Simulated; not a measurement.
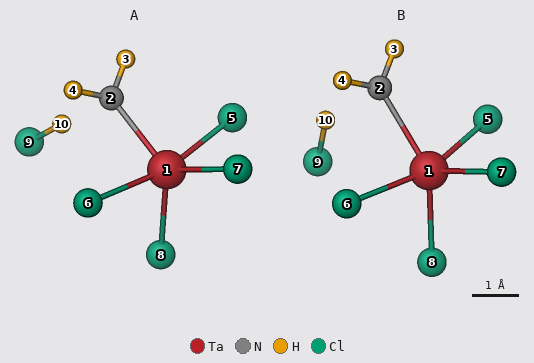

Two geometries of TaNH₃Cl₅, drawn at one scale. One is the start of a relaxation, the other its converged end. Style: ball-and-stick. Shown from a free direction.

Level of theory: RKS PBE/def2-SVP. Set-up: no spin polarisation; force threshold 0.03 eV/Å; at most 50 steps.

> Which of the two is the end point?

Structure A is the relaxed one. The run was meant to prepare an end point of a later path (reaction) calculation, from a guessed geometry; whether the relaxed structure still is that end point isn't judged here. The energy falls by 4.48 kcal/mol in 8 geometry steps. Largest force component: 1.6 eV/Å at the start, 0.0033 eV/Å at the end. The largest move after the best rigid fit is that of Cl9, 0.64 Å. Largest moves by element: Cl 0.64 Å, H 0.32 Å, N 0.31 Å, Ta 0.16 Å. Some distances before and after: Ta1–N2 2.107 → 2.005 Å, Ta1–H10 3.070 → 3.133 Å, Cl9–H10 1.344 → 1.318 Å, Ta1–Cl7 2.287 → 2.309 Å. Bond angles that change, for instance: N2–Ta1–Cl8 139.6° → 120.2°, N2–Ta1–Cl7 111.2° → 121.3°, Cl7–Ta1–Cl8 109.2° → 118.5°. The run took 22 s on 4 threads of Arm Neoverse V2, with other jobs on the host, peak memory 0.26 GiB.

Limits of the set-up: the start holds two separate molecules, 2.3 Å apart at their closest, whose relative position is a soft coordinate and is computed without a dispersion correction.
